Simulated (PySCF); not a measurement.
**AlHClF: geometry relaxation**

- system: AlHClF
- method: PBE0-D3(BJ)/def2-TZVPD geometry optimisation, gas phase (PySCF 2.14.0)

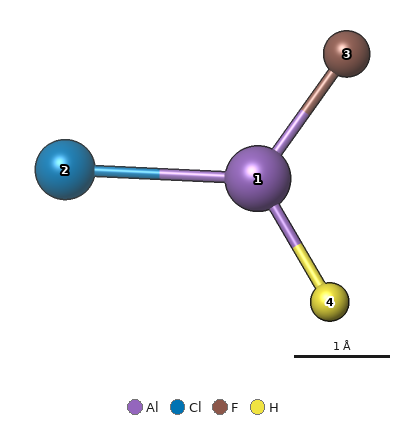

The input geometry (ball-and-stick view, seen on its broad side; atoms are numbered from 1 in the order of the input). Sticks mark near contacts.

Input:
```
{"job": {"xc": "PBE0", "basis": "def2-TZVPD", "d3": "d3bj", "grid": 3, "kind": "geom", "shake": 0.01}, "charge": 0, "multiplicity": 1, "parts": [{"atoms": "0-1", "charge": 0, "multiplicity": 1}, {"atoms": "2-3", "charge": 0, "multiplicity": 1}]}
Al     0.862638    -0.686710     0.622701
Cl    -0.311451    -0.021029    -0.912246
F      1.439686    -2.190501     0.677090
H      1.262480     0.178301     1.803832
```

The first line tells a small driver script what to run in PySCF; the rest is the geometry in Å.

Machine: 1 CPU thread, shared host.

Run as:
```bash
OMP_NUM_THREADS=1 python <driver script> task.json out
```

What the program printed:
```
step   0  E = -802.91897689  max force = 0.019375
step   1  E = -802.92095304  max force = 0.002074
step   2  E = -802.92107677  max force = 0.001432
step   3  E = -802.92114600  max force = 0.000791
step   4  E = -802.92113907  max force = 0.000936
step   5  E = -802.92115146  max force = 0.000314
optimisation converged
```

Trajectory as extended XYZ (Å, eV, eV/Å), 6 frames, from step=0 to step=5:
```
4
Properties=species:S:1:pos:R:3:forces:R:3 step=0 energy=-21848.53822
Al    0.8626   -0.6867    0.6227   -0.0107   0.3146   0.1791
Cl   -0.3115   -0.0210   -0.9123   -0.3613   0.1384  -0.5190
F     1.4397   -2.1905    0.6771    0.2530  -0.9963  -0.1751
H     1.2625    0.1783    1.8038    0.1190   0.5432   0.5150
4
Properties=species:S:1:pos:R:3:forces:R:3 step=1 energy=-21848.59200
Al    0.8825   -0.6857    0.6861   -0.0664  -0.0047  -0.0860
Cl   -0.3066   -0.0048   -0.8846    0.0319   0.0431   0.0738
F     1.3558   -2.2544    0.5673    0.0507   0.0683   0.1066
H     1.2942    0.2227    1.8993   -0.0162  -0.1067  -0.0944
4
Properties=species:S:1:pos:R:3:forces:R:3 step=2 energy=-21848.59536
Al    0.8679   -0.7041    0.6672    0.0261   0.0619   0.0099
Cl   -0.3153    0.0377   -0.8774    0.0243  -0.0736   0.0195
F     1.3890   -2.2598    0.6107   -0.0495   0.0255  -0.0474
H     1.2842    0.2040    1.8675   -0.0010  -0.0137   0.0181
4
Properties=species:S:1:pos:R:3:forces:R:3 step=3 energy=-21848.59725
Al    0.8786   -0.6932    0.6701   -0.0407   0.0070  -0.0098
Cl   -0.3143    0.0209   -0.8784    0.0197  -0.0143   0.0119
F     1.3753   -2.2555    0.5963    0.0059   0.0147  -0.0052
H     1.2864    0.2057    1.8800    0.0151  -0.0074   0.0031
4
Properties=species:S:1:pos:R:3:forces:R:3 step=4 energy=-21848.59706
Al    0.8683   -0.6938    0.6784    0.0231   0.0160  -0.0481
Cl   -0.3107    0.0170   -0.8808   -0.0095   0.0012   0.0154
F     1.3757   -2.2515    0.5885   -0.0021  -0.0031   0.0205
H     1.2927    0.2062    1.8820   -0.0115  -0.0141   0.0122
4
Properties=species:S:1:pos:R:3:forces:R:3 step=5 energy=-21848.59740
Al    0.8729   -0.6930    0.6736   -0.0008   0.0102  -0.0162
Cl   -0.3133    0.0194   -0.8793   -0.0006  -0.0027   0.0065
F     1.3761   -2.2525    0.5921    0.0019  -0.0007   0.0036
H     1.2902    0.2040    1.8817   -0.0006  -0.0068   0.0060
```

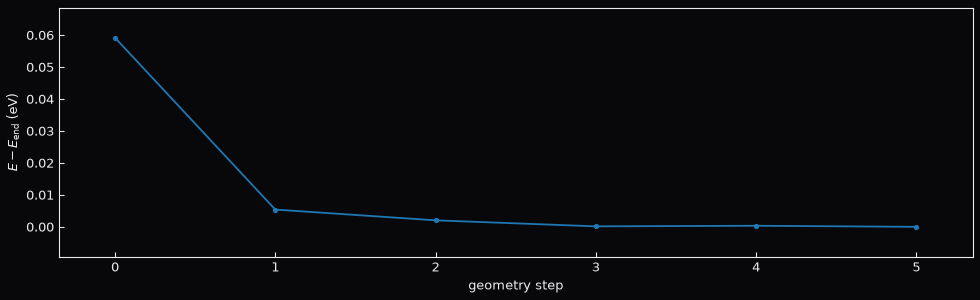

Progress of the relaxation, step by step (steps are counted from 0).

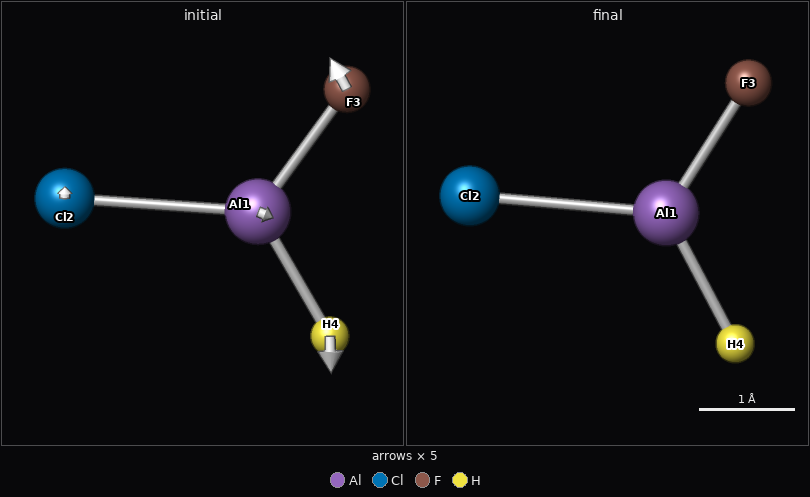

Before (left) and after (right) the relaxation, at one scale (ball-and-stick view, seen at a tilt). The white arrows give the displacements, magnified 5 times. Over 5 geometry steps the energy falls by 0.059 eV. Largest force component: 1 eV/Å at the start, 0.016 eV/Å at the end. The atom that moves furthest after the best rigid fit is H4 (0.081 Å). By element the largest moves are H 0.081 Å, F 0.078 Å, Al 0.036 Å, Cl 0.027 Å. Distances before and after: Al1–H4 1.518 → 1.562 Å, Al1–Cl2 2.044 → 2.080 Å, Al1–F3 1.612 → 1.641 Å. Among the angles that change: F3–Al1–H4 114.3° → 120.2°, Cl2–Al1–F3 122.3° → 117.6°. (Atoms are counted from 1 in the order of the input.)

Key numbers:

- outcome: converged
- total energy: −802.921151 hartree
- dipole moment: 1.29 D
- point group: Cs
- wall time: 51 s
- peak memory: 0.57 GiB

Hardware used: one thread of Arm Neoverse N1. The machine was shared with other jobs.
